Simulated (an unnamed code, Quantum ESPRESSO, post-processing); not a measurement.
# 1T-ZrS2, layer by layer, part 3 of 8

Aim: screening, gap and ionisation potential of 1T-ZrS2 against the number of layers.

Quantum ESPRESSO 7.5; plane-wave DFT, PBE, GBRV ultrasoft pseudopotentials; geometry by the unnamed code with PAW datasets.

So far. Step 3 (Ground state, 1 layer: no field): The run needed 13 iterations to bring the estimated error under 1e-09 Ry; the largest force on any atom, held or free, is 0.01 eV/Å. Step 6 (Electrostatic potential, 1 layer): The slope in the vacuum is 0.100 eV/Å for an applied 0.10 V/Å, as it should be.

**7. Bands along a path, 1 layer: no field**

A bands run reads the converged density and follows the path given under K_POINTS.

n1.f0.bands.in

```
&control
  prefix = 'n1.f0.bands'
  outdir = './out'
  pseudo_dir = './pseudo'
  calculation = 'bands'
  tefield = .true.
  dipfield = .true.
/
&system
  ibrav = 0
  nat = 3
  ntyp = 2
  ecutwfc = 40
  ecutrho = 200
  occupations = 'smearing'
  smearing = 'fd'
  degauss = 0.004
  edir = 3
  emaxpos = 0.97
  eopreg = 0.04
  eamp = 0.0
  nbnd = 16
/
&electrons
  conv_thr = 1e-07
  mixing_beta = 0.4
  electron_maxstep = 120
  mixing_mode = 'local-TF'
/
ATOMIC_SPECIES
  S   32.0600  s_pbe_v1.4.uspp.F.UPF
  Zr  91.2240  zr_pbe_v1.uspp.F.UPF
CELL_PARAMETERS angstrom
  3.68624887370482 0.00000000000000 0.00000000000000
  -1.84312443685241 3.19238516930015 0.00000000000000
  0.00000000000000 0.00000000000000 20.15080413020000
ATOMIC_POSITIONS crystal
  S   0.666666666667 0.333333333333 0.428147113286
  Zr  0.000000000000 -0.000000000000 0.500000013731
  S   0.333333333333 0.666666666667 0.571852872984
K_POINTS crystal_b
4
  0.0000000000 0.0000000000 0.0000000000 12
  0.5000000000 0.0000000000 0.0000000000 12
  0.3333333333 0.3333333333 0.0000000000 12
  0.0000000000 0.0000000000 0.0000000000 1
```

Run with:

```console
cp -r out/n1.f0.save out/n1.f0.bands.save
cp out/n1.f0.xml out/n1.f0.bands.xml
OMP_NUM_THREADS=1 mpirun -n 4 pw.x -nk 4 -in n1.f0.bands.in > n1.f0.bands.out
```

What it wrote:

```text
[banner, memory and clock lines left out]
Program PWSCF v.7.5 starts

          URL

     Presently no symmetry can be used with electric field

     Atomic positions and unit cell read from directory:
     ./out/n1.f0.bands.save/

     G-vector sticks info

     bravais-lattice index     =            0
     lattice parameter (alat)  =       6.9660  a.u.
     unit-cell volume          =    1600.2540 (a.u.)^3
     number of atoms/cell      =            3
     number of atomic types    =            2
     number of electrons       =        24.00
     number of Kohn-Sham states=           16
     kinetic-energy cutoff     =      40.0000  Ry
     charge density cutoff     =     200.0000  Ry
     Exchange-correlation= SLA  PW   PBE  PBE
                           (   1   4   3   4   0   0   0)

     celldm(1)=   6.966001  celldm(2)=   0.000000  celldm(3)=   0.000000
     celldm(4)=   0.000000  celldm(5)=   0.000000  celldm(6)=   0.000000

     crystal axes: (cart. coord. in units of alat)
               a(1) = (   1.000000   0.000000   0.000000 )
               a(2) = (  -0.500000   0.866025   0.000000 )
               a(3) = (   0.000000   0.000000   5.466480 )

     reciprocal axes: (cart. coord. in units 2 pi/alat)
               b(1) = (  1.000000  0.577350 -0.000000 )
               b(2) = (  0.000000  1.154701  0.000000 )
               b(3) = (  0.000000 -0.000000  0.182933 )

     PseudoPot. # 1 for S  read from file:
     ./pseudo/s_pbe_v1.4.uspp.F.UPF
     Pseudo is Ultrasoft + core correction, Zval =  6.0
     Generated by new atomic code, or converted to UPF format
     Using radial grid of  907 points,  6 beta functions with:
                l(1) =   0
                l(2) =   0
                l(3) =   1
                l(4) =   1
                l(5) =   2
                l(6) =   2
     Q(r) pseudized with  8 coefficients,  rinner =    1.300   1.300   1.300
                                                       1.300   1.300

     PseudoPot. # 2 for Zr read from file:
     ./pseudo/zr_pbe_v1.uspp.F.UPF
     Pseudo is Ultrasoft + core correction, Zval = 12.0
     Generated by new atomic code, or converted to UPF format
     Using radial grid of  887 points,  6 beta functions with:
                l(1) =   0
                l(2) =   0
                l(3) =   1
                l(4) =   1
                l(5) =   2
                l(6) =   2
     Q(r) pseudized with  6 coefficients,  rinner =    1.200   1.200   1.200
                                                       1.200   1.200

     atomic species   valence    mass     pseudopotential
     S                 6.00    32.06000     S ( 1.00)
     Zr               12.00    91.22400     Zr( 1.00)

     No symmetry found

   Cartesian axes

     site n.     atom                  positions (alat units)
         1        S      tau(   1) = (   0.5000000   0.2886751   2.3404574  )
         2        Zr     tau(   2) = (   0.0000000   0.0000000   2.7332399  )
         3        S      tau(   3) = (  -0.0000000   0.5773503   3.1260220  )

     number of k points=    37  Fermi-Dirac smearing, width (Ry)=  0.0040
                       cart. coord. in units 2pi/alat
        k(    1) = (   0.0000000   0.0000000   0.0000000), wk =   0.0540541
        k(    2) = (   0.0416667   0.0240563   0.0000000), wk =   0.0540541
        k(    3) = (   0.0833333   0.0481125   0.0000000), wk =   0.0540541
        k(    4) = (   0.1250000   0.0721688   0.0000000), wk =   0.0540541
        k(    5) = (   0.1666667   0.0962250   0.0000000), wk =   0.0540541
        k(    6) = (   0.2083333   0.1202813   0.0000000), wk =   0.0540541
        k(    7) = (   0.2500000   0.1443376   0.0000000), wk =   0.0540541
        k(    8) = (   0.2916667   0.1683938   0.0000000), wk =   0.0540541
        k(    9) = (   0.3333333   0.1924501   0.0000000), wk =   0.0540541
        k(   10) = (   0.3750000   0.2165064   0.0000000), wk =   0.0540541
        k(   11) = (   0.4166667   0.2405626   0.0000000), wk =   0.0540541
        k(   12) = (   0.4583333   0.2646189   0.0000000), wk =   0.0540541
        k(   13) = (   0.5000000   0.2886751   0.0000000), wk =   0.0540541
        k(   14) = (   0.4861111   0.3127314   0.0000000), wk =   0.0540541
        k(   15) = (   0.4722222   0.3367877   0.0000000), wk =   0.0540541
        k(   16) = (   0.4583333   0.3608439   0.0000000), wk =   0.0540541
        k(   17) = (   0.4444444   0.3849002   0.0000000), wk =   0.0540541
        k(   18) = (   0.4305556   0.4089564   0.0000000), wk =   0.0540541
        k(   19) = (   0.4166667   0.4330127   0.0000000), wk =   0.0540541
        k(   20) = (   0.4027778   0.4570690   0.0000000), wk =   0.0540541
        k(   21) = (   0.3888889   0.4811252   0.0000000), wk =   0.0540541
        k(   22) = (   0.3750000   0.5051815   0.0000000), wk =   0.0540541
        k(   23) = (   0.3611111   0.5292377   0.0000000), wk =   0.0540541
        k(   24) = (   0.3472222   0.5532940   0.0000000), wk =   0.0540541
        k(   25) = (   0.3333333   0.5773503   0.0000000), wk =   0.0540541
        k(   26) = (   0.3055556   0.5292377   0.0000000), wk =   0.0540541
        k(   27) = (   0.2777778   0.4811252   0.0000000), wk =   0.0540541
        k(   28) = (   0.2500000   0.4330127   0.0000000), wk =   0.0540541
        k(   29) = (   0.2222222   0.3849002   0.0000000), wk =   0.0540541
        k(   30) = (   0.1944444   0.3367877   0.0000000), wk =   0.0540541
        k(   31) = (   0.1666667   0.2886751   0.0000000), wk =   0.0540541
        k(   32) = (   0.1388889   0.2405626   0.0000000), wk =   0.0540541
        k(   33) = (   0.1111111   0.1924501   0.0000000), wk =   0.0540541
        k(   34) = (   0.0833333   0.1443376   0.0000000), wk =   0.0540541
        k(   35) = (   0.0555556   0.0962250   0.0000000), wk =   0.0540541
        k(   36) = (   0.0277778   0.0481125   0.0000000), wk =   0.0540541
        k(   37) = (   0.0000000   0.0000000   0.0000000), wk =   0.0540541

     Dense  grid:    76599 G-vectors     FFT dimensions: (  32,  32, 180)

     Smooth grid:    54555 G-vectors     FFT dimensions: (  30,  30, 160)

     The potential is recalculated from file :
     ./out/n1.f0.bands.save/charge-density

     negative rho (up, down):  6.373E-02 0.000E+00

     Adding external electric field

     Computed dipole along edir(3) :
        Dipole                0.0000 Ry au,          0.0000 Debye
        Dipole field          0.0000 Ry au,

        Potential amp.       -0.0000 Ry
        Total length         36.5563 bohr

     Starting wfcs are   21 randomized atomic wfcs

     Band Structure Calculation
     Davidson diagonalization with overlap

     ethr =  4.17E-10,  avg # of iterations = 37.2

     End of band structure calculation

          k = 0.0000 0.0000 0.0000 (  6707 PWs)   bands (ev):

   -51.5113 -29.5641 -29.4177 -29.4177 -14.9479 -13.8058  -6.2509  -5.2054
    -5.2054  -3.3902  -2.6102  -2.6102  -0.9143  -0.9143   0.0301   2.6227

          k = 0.0417 0.0241 0.0000 (  6739 PWs)   bands (ev):

   -51.5110 -29.5632 -29.4220 -29.4186 -14.9304 -13.8086  -6.2290  -5.2450
    -5.1945  -3.3445  -2.7383  -2.6659  -0.8850  -0.8472   0.0541   2.5026

          k = 0.0833 0.0481 0.0000 (  6764 PWs)   bands (ev):

   -51.5101 -29.5605 -29.4346 -29.4213 -14.8787 -13.8168  -6.1648  -5.3456
    -5.1629  -3.2336  -3.0618  -2.8070  -0.8431  -0.6732   0.1266   2.2622

          k = 0.1250 0.0722 0.0000 (  6766 PWs)   bands (ev):

   -51.5087 -29.5562 -29.4546 -29.4256 -14.7959 -13.8296  -6.0625  -5.4709
    -5.1149  -3.5012  -3.0916  -2.9857  -0.8430  -0.4435   0.2391   2.0319

          k = 0.1667 0.0962 0.0000 (  6760 PWs)   bands (ev):

   -51.5069 -29.5507 -29.4804 -29.4312 -14.6866 -13.8455  -5.9352  -5.5852
    -5.0575  -3.9665  -3.1655  -2.9914  -0.8908  -0.1996   0.3721   1.8795

          k = 0.2083 0.1203 0.0000 (  6786 PWs)   bands (ev):

   -51.5048 -29.5446 -29.5100 -29.4377 -14.5582 -13.8616  -5.8389  -5.6297
    -5.0004  -4.4189  -3.3230  -2.9612  -0.9707   0.0306   0.5079   1.8494

          k = 0.2500 0.1443 0.0000 (  6808 PWs)   bands (ev):

   -51.5025 -29.5456 -29.5339 -29.4447 -14.4215 -13.8731  -5.8715  -5.5395
    -4.9541  -4.7973  -3.4435  -3.0189  -1.0644   0.2305   0.6341   1.9619

          k = 0.2917 0.1684 0.0000 (  6838 PWs)   bands (ev):

   -51.5002 -29.5750 -29.5291 -29.4516 -14.2929 -13.8708  -5.9759  -5.4899
    -4.9735  -4.9271  -3.5203  -3.1555  -1.1562   0.3938   0.7454   2.2059

          k = 0.3333 0.1925 0.0000 (  6836 PWs)   bands (ev):

   -51.4981 -29.6040 -29.5228 -29.4581 -14.1957 -13.8399  -6.1589  -5.5235
    -4.9216  -4.9033  -3.5556  -3.3388  -1.2372   0.5224   0.8419   2.5461

          k = 0.3750 0.2165 0.0000 (  6838 PWs)   bands (ev):

   -51.4963 -29.6289 -29.5172 -29.4636 -14.1449 -13.7750  -6.3864  -5.5022
    -4.9319  -4.7821  -3.5607  -3.5212  -1.3046   0.6214   0.9225   2.8094

          k = 0.4167 0.2406 0.0000 (  6836 PWs)   bands (ev):

   -51.4949 -29.6480 -29.5129 -29.4679 -14.1274 -13.6998  -6.5864  -5.4244
    -4.9485  -4.7212  -3.6506  -3.5507  -1.3572   0.6939   0.9837   2.8944

          k = 0.4583 0.2646 0.0000 (  6852 PWs)   bands (ev):

   -51.4940 -29.6599 -29.5102 -29.4705 -14.1234 -13.6434  -6.7183  -5.3295
    -4.9624  -4.7414  -3.7046  -3.5390  -1.3919   0.7392   1.0215   2.9514

          k = 0.5000 0.2887 0.0000 (  6880 PWs)   bands (ev):

   -51.4937 -29.6640 -29.5092 -29.4715 -14.1230 -13.6228  -6.7641  -5.2812
    -4.9677  -4.7703  -3.7143  -3.5341  -1.4043   0.7547   1.0341   2.9714

          k = 0.4861 0.3127 0.0000 (  6845 PWs)   bands (ev):

   -51.4937 -29.6633 -29.5092 -29.4727 -14.1194 -13.6246  -6.7553  -5.3016
    -4.9490  -4.7672  -3.7146  -3.5704  -1.3753   0.7512   1.0253   2.9367

          k = 0.4722 0.3368 0.0000 (  6847 PWs)   bands (ev):

   -51.4936 -29.6615 -29.5089 -29.4763 -14.1089 -13.6298  -6.7290  -5.3515
    -4.9036  -4.7581  -3.7163  -3.6722  -1.2946   0.7416   0.9991   2.8510

          k = 0.4583 0.3608 0.0000 (  6837 PWs)   bands (ev):

   -51.4934 -29.6584 -29.5085 -29.4822 -14.0917 -13.6384  -6.6855  -5.4144
    -4.8468  -4.7447  -3.8227  -3.7213  -1.1771   0.7287   0.9565   2.7442

          k = 0.4444 0.3849 0.0000 (  6849 PWs)   bands (ev):

   -51.4932 -29.6541 -29.5079 -29.4901 -14.0684 -13.6501  -6.6256  -5.4804
    -4.7864  -4.7302  -4.0019  -3.7324  -1.0381   0.7154   0.8996   2.6363

          k = 0.4306 0.4090 0.0000 (  6841 PWs)   bands (ev):

   -51.4930 -29.6487 -29.5072 -29.4999 -14.0400 -13.6647  -6.5500  -5.5442
    -4.7253  -4.7235  -4.1878  -3.7527  -0.8897   0.7044   0.8311   2.5397

          k = 0.4167 0.4330 0.0000 (  6851 PWs)   bands (ev):

   -51.4927 -29.6423 -29.5111 -29.5064 -14.0076 -13.6817  -6.4600  -5.6026
    -4.7487  -4.6644  -4.3465  -3.7845  -0.7407   0.6962   0.7553   2.4631

          k = 0.4028 0.4571 0.0000 (  6849 PWs)   bands (ev):

   -51.4924 -29.6349 -29.5235 -29.5057 -13.9722 -13.7009  -6.3570  -5.6535
    -4.8476  -4.6036  -4.4299  -3.8291  -0.5980   0.6777   0.6892   2.4138

          k = 0.3889 0.4811 0.0000 (  6859 PWs)   bands (ev):

   -51.4921 -29.6266 -29.5365 -29.5049 -13.9356 -13.7216  -6.2427  -5.6954
    -5.0119  -4.5427  -4.4417  -3.8860  -0.4681   0.6059   0.6802   2.3979

          k = 0.3750 0.5052 0.0000 (  6851 PWs)   bands (ev):

   -51.4919 -29.6175 -29.5498 -29.5042 -13.8992 -13.7435  -6.1192  -5.7277
    -5.1966  -4.4820  -4.4240  -3.9527  -0.3588   0.5498   0.6651   2.4190

          k = 0.3611 0.5292 0.0000 (  6831 PWs)   bands (ev):

   -51.4917 -29.6078 -29.5629 -29.5037 -13.8649 -13.7658  -5.9891  -5.7501
    -5.3776  -4.4236  -4.3987  -4.0239  -0.2789   0.5204   0.6408   2.4776

          k = 0.3472 0.5533 0.0000 (  6857 PWs)   bands (ev):

   -51.4916 -29.5976 -29.5754 -29.5033 -13.8345 -13.7882  -5.8579  -5.7628
    -5.5415  -4.3754  -4.3753  -4.0876  -0.2344   0.5254   0.6063   2.5706

          k = 0.3333 0.5774 0.0000 (  6867 PWs)   bands (ev):

   -51.4915 -29.5869 -29.5869 -29.5032 -13.8099 -13.8098  -5.7668  -5.7667
    -5.6439  -4.3597  -4.3596  -4.1166  -0.2219   0.5620   0.5620   2.6914

          k = 0.3056 0.5292 0.0000 (  6863 PWs)   bands (ev):

   -51.4917 -29.6053 -29.5648 -29.5038 -13.8494 -13.7845  -5.9446  -5.7550
    -5.4206  -4.4543  -4.3649  -4.0219  -0.2468   0.4509   0.6784   2.4523

          k = 0.2778 0.4811 0.0000 (  6873 PWs)   bands (ev):

   -51.4925 -29.6156 -29.5427 -29.5056 -13.8806 -13.8001  -6.0636  -5.7341
    -5.1716  -4.5597  -4.4290  -3.8457  -0.2850   0.3208   0.7830   2.2768

          k = 0.2500 0.4330 0.0000 (  6873 PWs)   bands (ev):

   -51.4937 -29.6162 -29.5224 -29.5077 -13.9012 -13.8621  -6.0668  -5.7278
    -4.9823  -4.5861  -4.5367  -3.6417  -0.3289   0.1816   0.8618   2.1508

          k = 0.2222 0.3849 0.0000 (  6879 PWs)   bands (ev):

   -51.4955 -29.6066 -29.5175 -29.4975 -13.9686 -13.9099  -5.9580  -5.7449
    -4.9386  -4.6044  -4.5070  -3.4267  -0.3859   0.0412   0.9329   2.0393

          k = 0.1944 0.3368 0.0000 (  6873 PWs)   bands (ev):

   -51.4978 -29.5876 -29.5233 -29.4796 -14.1105 -13.9075  -5.7677  -5.7623
    -5.0737  -4.5737  -4.3326  -3.2207  -0.4430  -0.0930   0.9679   1.9596

          k = 0.1667 0.2887 0.0000 (  6857 PWs)   bands (ev):

   -51.5003 -29.5610 -29.5308 -29.4632 -14.2744 -13.8958  -5.7698  -5.5775
    -5.2063  -4.5203  -4.0883  -3.0519  -0.4828  -0.2162   0.9026   1.9752

          k = 0.1389 0.2406 0.0000 (  6809 PWs)   bands (ev):

   -51.5030 -29.5388 -29.5293 -29.4492 -14.4449 -13.8779  -5.7328  -5.6454
    -5.1304  -4.3921  -3.7981  -2.9528  -0.5058  -0.3326   0.7378   2.0899

          k = 0.1111 0.1925 0.0000 (  6799 PWs)   bands (ev):

   -51.5056 -29.5467 -29.4961 -29.4378 -14.6071 -13.8571  -5.8288  -5.6500
    -5.0720  -4.0825  -3.4846  -2.9476  -0.5300  -0.4585   0.5305   1.9730

          k = 0.0833 0.1443 0.0000 (  6781 PWs)   bands (ev):

   -51.5079 -29.5538 -29.4651 -29.4289 -14.7478 -13.8370  -6.0016  -5.5267
    -5.1004  -3.6398  -3.1769  -3.0311  -0.6044  -0.5824   0.3272   2.0096

          k = 0.0556 0.0962 0.0000 (  6775 PWs)   bands (ev):

   -51.5098 -29.5593 -29.4399 -29.4226 -14.8562 -13.8204  -6.1366  -5.3826
    -5.1513  -3.1899  -3.1696  -2.8862  -0.7534  -0.6880   0.1626   2.2053

          k = 0.0278 0.0481 0.0000 (  6759 PWs)   bands (ev):

   -51.5109 -29.5629 -29.4234 -29.4189 -14.9245 -13.8095  -6.2218  -5.2573
    -5.1909  -3.3302  -2.7764  -2.6856  -0.8694  -0.8339   0.0623   2.4711

          k = 0.0000 0.0000 0.0000 (  6707 PWs)   bands (ev):

   -51.5113 -29.5641 -29.4177 -29.4177 -14.9479 -13.8058  -6.2509  -5.2054
    -5.2054  -3.3902  -2.6102  -2.6102  -0.9143  -0.9143   0.0301   2.6227

     XML data file, pseudopotentials, collected wavefunctions

```

This step gave:

| Item | Value |
| --- | --- |
| dipole along the normal | 0 e·Å |
| valence top, on the run's zero | -2.610 eV |
| conduction bottom, on the run's zero | -1.404 eV |

Band numbers count within the set of bands kept for display. The electronic bands at the labelled points (eV, zero at the highest filled level of the SCF mesh; v1 is the highest filled band, c1 the lowest empty one):

```
point     v4     v3     v2     v1    c1    c2    c3    c4
    Γ  -2.60  -0.78   0.00   0.00  1.70  1.70  2.64  5.23
    M  -2.36  -2.16  -1.10  -0.92  1.21  3.36  3.64  5.58
    K  -3.03  -1.75  -1.75  -1.51  2.39  3.17  3.17  5.30
    Γ  -2.60  -0.78   0.00   0.00  1.70  1.70  2.64  5.23
```

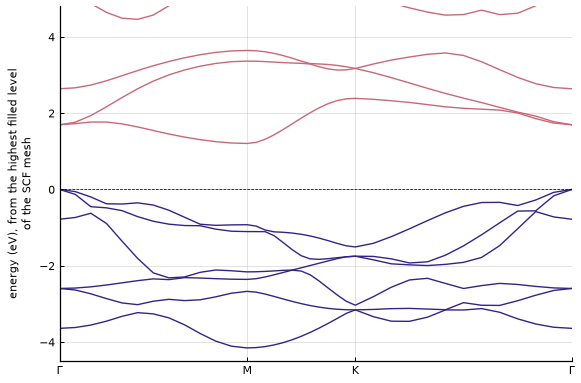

Electronic bands along the path; lines of filled and empty bands in two colours.

Along this path the valence top lies at Γ and the conduction bottom at M.

**8. Polarisability from the dipole between 0 and 0.1 V/A, 1 layer**

Read from the output:

| Item | Value |
| --- | --- |
| change of slope in the vacuum | 0.10000 eV/Å |
| polarisability a cell | 4.401 Å³ |
| sheet polarisability 4πα/A | 4.700 Å |

Table of change of the potential energy, second field less first by z:

```
z (Å)  change of the potential energy, second field less first (eV)
    0                                                        -0.386
    1                                                        -0.672
    2                                                        -0.572
    3                                                        -0.472
    4                                                        -0.372
    5                                                        -0.272
    6                                                        -0.173
    7                                                       -0.0797
    8                                                       -0.0198
    9                                                      -0.00677
   10                                                       -6.8e-4
   11                                                       0.00589
   12                                                        0.0157
   13                                                        0.0673
   14                                                         0.159
   15                                                         0.258
   16                                                         0.358
   17                                                         0.458
   18                                                         0.558
   19                                                         0.658
   20                                                        -0.112
```

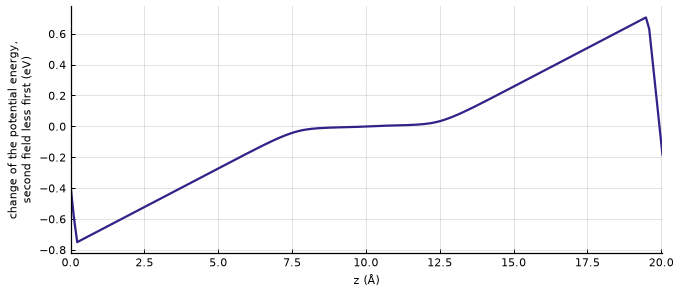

Change of the potential energy, second field less first against z.

(Part 3 of 8 ends here.)

[Logs are printed without paths, hosts, clocks, repeated set-up lines and the standing remarks that a program may print on its own settings, such as how far it seeks lower states.]

[Hosts, paths, dates, database ids (printed as entryN), source tags and the programs' standing remarks are cut or masked in the printed files.]

[Maps of the electrostatic potential energy from the unnamed code leave out the sawtooth potential of an applied field or a dipole correction, so their vacuum need not be flat; planar profiles and work functions include it.]
